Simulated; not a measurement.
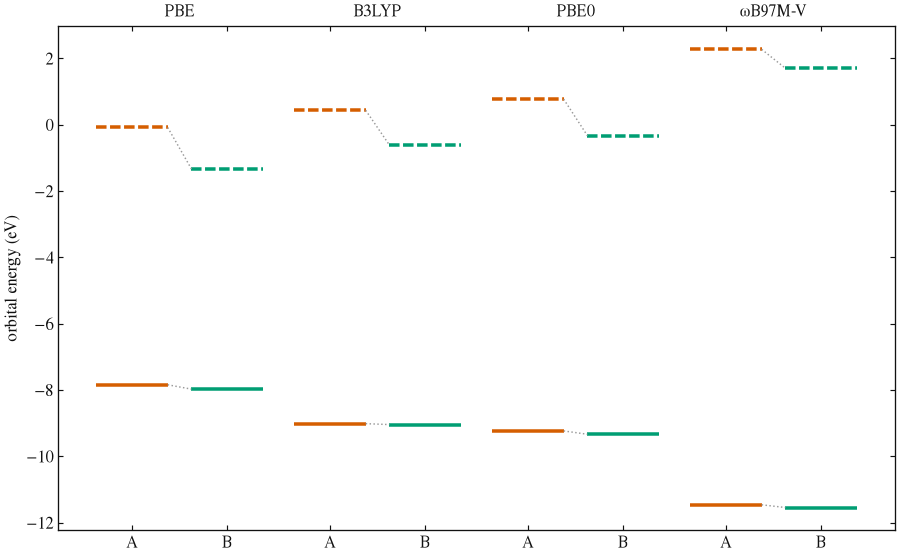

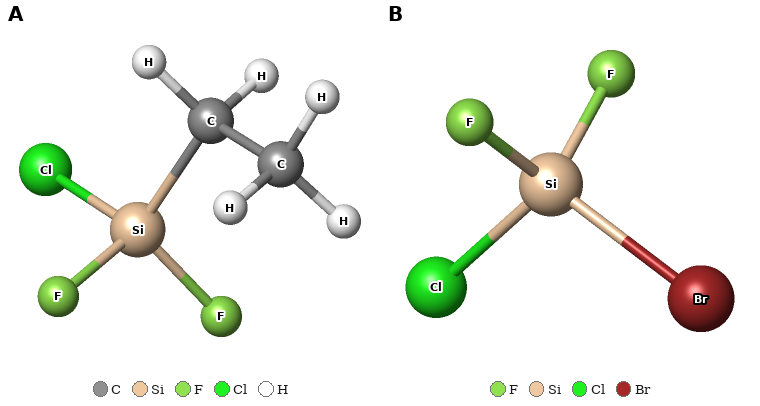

One change: A, C₂H₅ClF₂Si (SMILES CC[Si](F)(F)Cl), becomes B, SiBrClF₂ (SMILES F[Si](F)(Cl)Br). C₂H₅ on Si is replaced by Br. HOMO (solid) and LUMO (dashed) computed in def2-TZVPP at PBE0-D4/def2-TZVP geometries, both minima by their frequencies, gas phase. Empty levels above zero depend strongly on the basis.

> What does the change do to HOMO and LUMO?

PBE: the HOMO falls by 0.13 eV, the LUMO falls by 1.25 eV, and the separation goes from 7.76 to 6.64 eV. B3LYP: the HOMO falls by 0.03 eV, the LUMO falls by 1.05 eV, and the separation goes from 9.45 to 8.43 eV. PBE0: the HOMO falls by 0.10 eV, the LUMO falls by 1.10 eV, and the separation goes from 10.01 to 9.00 eV. ωB97M-V: the HOMO falls by 0.08 eV, the LUMO falls by 0.57 eV, and the separation goes from 13.74 to 13.25 eV.

> Do the functionals agree on the effect?

They agree on the direction for both levels; the HOMO shift lies between −0.13 and −0.03 eV and the LUMO shift between −1.25 and −0.57 eV, while the separations themselves differ by up to 6.6 eV between functionals.

Caveats: one conformer of each flexible molecule.
